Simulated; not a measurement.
# triplet BrNO at 6 levels

Wanted: a comparison of 6 runs (U-r2SCAN/STO-3G, UB2PLYP/STO-3G, UCAM-B3LYP/STO-3G, USVWN5/STO-3G, RPA@PBE/STO-3G, UCCSD/STO-3G) of triplet BrNO. 

The calculation is run with an electronic-structure code.

### 1 The molecule

BrNO has 3 atoms, charge 0, and is taken as a triplet. SMILES of the parent species: `O=NBr`. The shape is that of a PBE0-D4/def2-TZVP optimisation. That shape belongs to the parent species and isn't relaxed for this state.

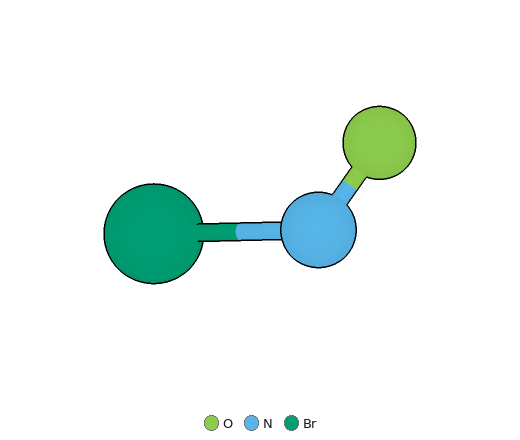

The structure, seen from a chosen angle (oxygen green, nitrogen blue, bromine teal).

### 2 A single-point energy at U-r2SCAN/STO-3G (run 1)

The input, input.yaml:

```yaml
crystal:
  periodic: [false, false, false]
  atoms:
    - {symbol: O, position_ang: [0.941780, -0.646800, 0.448530]}
    - {symbol: N, position_ang: [-0.044940, -0.636480, -0.092930]}
    - {symbol: Br, position_ang: [-0.896840, 1.283280, -0.355590]}
basis:
  gaussian: {orbitals: STO-3G}
magnetization: {spin_polarized: true, initial_magnetization: 2}
hamiltonian: {xc: {name: r2SCAN}}
accuracy: high
```

The run is started by

```console
dft run input.yaml --threads 1 --pin off --max-ram 3480MiB --events-out events.jsonl --progress --plain --runs-dir runs
```

Standard output:

```text
Warning: RAYON_NUM_THREADS=1 ignored (pool sized by the plan → 1); use --threads N
Functional definition: r2SCAN
  name "r2SCAN"
  parameter k0 = 0.174
  parameter k1 = 0.065
  parameter a1 = 4.9479
  exchange = r2scan_x(k0 = k0, k1 = k1, a1 = a1)
  correlation = r2scan_c
394 factors; integrals over basis functions are off by at most 4.4e-8 eV
mean field evaluation 1: about -72765.9697 eV, gradient 7.7e0 eV
mean field evaluation 2: about -72764.6643 eV, gradient 1.5e1 eV
mean field evaluation 4: about -72766.4802 eV, gradient 4.4e-1 eV
mean field evaluation 8: about -72766.4494 eV, gradient 2.1e-2 eV
mean field evaluation 16: about -72766.4494 eV, gradient 3.7e-6 eV
mean field evaluation 32: about -72764.7674 eV, gradient 1.9e0 eV
mean field -72766.44941248 eV, -2674.1176930377 hartree, gradient 8.6e-8 eV, S^2 2.003964; 6 other end points of the search recorded, 0 dependent functions left out
reference -72766.44941277 eV, -2674.1176930486 hartree; 26, 24 occupied and 2, 4 virtual orbitals, 394 factors
Total energy: -72766.44941277 eV, -2674.1176930486 hartree
```

Run time: 8.1 s. Hardware: 1 thread of Intel Xeon Platinum 8375C at 2.90GHz (Ice Lake), shared host; peak memory 0.23 GiB.

### 3 A single-point energy at UB2PLYP/STO-3G (run 2)

The input, molecule.yaml:

```yaml
crystal:
  periodic: [false, false, false]
  atoms:
    - symbol: O
      position_ang: [0.941780, -0.646800, 0.448530]
    - symbol: N
      position_ang: [-0.044940, -0.636480, -0.092930]
    - symbol: Br
      position_ang: [-0.896840, 1.283280, -0.355590]
basis:
  gaussian:
    orbitals: STO-3G
hamiltonian:
  xc: {name: B2PLYP}
magnetization:
  spin_polarized: true
  initial_magnetization: 2
correlation:
  frozen_orbitals: {Br: 9, "N": 1, O: 1}
accuracy: high
```

The run is started by

```console
dft run molecule.yaml --threads 1 --pin off --max-ram 3480MiB --events-out events.jsonl --progress --plain --runs-dir runs
```

Standard output (excerpt; [...] marks lines left out):

```text
Warning: RAYON_NUM_THREADS=1 ignored (pool sized by the plan → 1); use --threads N
Functional definition: B2PLYP
  name "B2PLYP"
[...]
394 factors; integrals over basis functions are off by at most 4.4e-8 eV
[...]
mean field -72750.67906267 eV, -2673.5381433716 hartree, gradient 9.6e-8 eV, S^2 2.023940; 6 other end points of the search recorded, 0 dependent functions left out
11 core orbitals not correlated: weight in the atoms' cores, before any rotation towards them, 1.000 or more for the frozen orbitals, at most 0.000 for the correlated occupied ones
reference -72750.67907584 eV, -2673.5381438556 hartree; 15, 13 occupied and 2, 4 virtual orbitals, 394 factors
second order -3.80215815 eV of doubles, -0.00000000 eV of singles
Total energy: -72751.70565854 eV, -2673.5758700740 hartree
```

Run time: 3.9 s. Hardware: 1 thread of Intel Xeon Platinum 8375C at 2.90GHz (Ice Lake), shared host; peak memory 0.16 GiB.

Runs 3 to 4 aren't shown in full; the table further down has their settings and results.

### 4 A single-point energy at RPA@PBE/STO-3G (run 5)

The input, job.yaml:

```yaml
crystal:
  periodic: [false, false, false]
  atoms:
    - {symbol: O, position_ang: [0.941780, -0.646800, 0.448530]}
    - {symbol: N, position_ang: [-0.044940, -0.636480, -0.092930]}
    - {symbol: Br, position_ang: [-0.896840, 1.283280, -0.355590]}
basis:
  gaussian: {orbitals: STO-3G}
total_charge: 0
magnetization: {spin_polarized: true, initial_magnetization: 2}
hamiltonian: {xc: {name: PBE}}
correlation: {method: rpa, frozen_orbitals: {Br: 9, "N": 1, O: 1}}
accuracy: high
```

The run is started by

```console
dft run job.yaml --threads 1 --pin off --max-ram 3480MiB --events-out events.jsonl --progress --plain --runs-dir runs
```

Standard output (excerpt; [...] marks lines left out):

```text
Warning: RAYON_NUM_THREADS=1 ignored (pool sized by the plan → 1); use --threads N
Functional definition: PBE
  name "PBE"
[...]
394 factors; integrals over basis functions are off by at most 4.4e-8 eV
[...]
mean field -72749.55871533 eV, -2673.4969713663 hartree, gradient 8.3e-8 eV, S^2 2.001721; 8 other end points of the search recorded, 0 dependent functions left out
11 core orbitals not correlated: weight in the atoms' cores, before any rotation towards them, 1.000 or more for the frozen orbitals, at most 0.000 for the correlated occupied ones
reference -72711.83398401 eV, -2672.1106130611 hartree; 15, 13 occupied and 2, 4 virtual orbitals, 394 factors
Total energy: -72717.46109530 eV, -2672.3174055869 hartree
```

It took 18 s on 1 thread of Intel Xeon Platinum 8375C at 2.90GHz (Ice Lake), shared host; peak memory 0.14 GiB.

### 5 The energy at UCCSD/STO-3G (run 6)

The input, input.yaml:

```yaml
basis:
  gaussian:
    orbitals: STO-3G
crystal:
  periodic: [false, false, false]
  atoms:
    - {symbol: O, position_ang: [0.941780, -0.646800, 0.448530]}
    - {symbol: "N", position_ang: [-0.044940, -0.636480, -0.092930]}
    - {symbol: Br, position_ang: [-0.896840, 1.283280, -0.355590]}
magnetization:
  spin_polarized: true
  initial_magnetization: 2
correlation:
  method: ccsd
  frozen_orbitals: {Br: 9, "N": 1, O: 1}
accuracy: high
scf:
  omitted_lower_state_checks: [cluster_reference, increment]
```

The run is started by

```console
dft run input.yaml --threads 1 --pin off --max-ram 3480MiB --events-out events.jsonl --progress --plain --runs-dir runs
```

Standard output:

```text
Warning: RAYON_NUM_THREADS=1 ignored (pool sized by the plan → 1); use --threads N
[... 15 lines left out ...]
11 core orbitals not correlated: weight in the atoms' cores, before any rotation towards them, 1.000 or more for the frozen orbitals, at most 0.000 for the correlated occupied ones
[... 30 lines left out ...]
Total energy: -72715.65712930 eV, -2672.2511110590 hartree
Checks for a lower state left out: cluster_reference, increment
```

Wall time 2 s (1 thread of Intel Xeon Platinum 8375C at 2.90GHz (Ice Lake), shared host).

### 6 The series

| run | level | frozen core orbitals | energy (Eh) | ⟨S²⟩ | wall time |
| --- | --- | --- | --- | --- | --- |
| 1 | U-r2SCAN/STO-3G | – | -2674.117693 | 2.004 | 8.1 s |
| 2 | UB2PLYP/STO-3G | 11 | -2673.575870 | 2.024 | 3.9 s |
| 3 | UCAM-B3LYP/STO-3G | – | -2674.074323 | 2.011 | 2.5 s |
| 4 | USVWN5/STO-3G | – | -2669.319323 | 2.001 | 2.6 s |
| 5 | RPA@PBE/STO-3G | 11 | -2672.317406 | 2.002 | 18 s |
| 6 | UCCSD/STO-3G | 11 | -2672.251111 | 2.096 | 2 s |

### 7 Outcome

| quantity | value |
| --- | --- |
| run 6: total energy | -2672.25111 Eh |
| run 6: correlation energy (11 core orbitals frozen) | -116.5 mEh |
| run 6: ⟨S²⟩ | 2.096 |
| run 6: T1 diagnostic | 0.024 |

**Reading.** Totals of different functionals can't be ranked against each other. All runs together took 37 s, the longest 18 s.
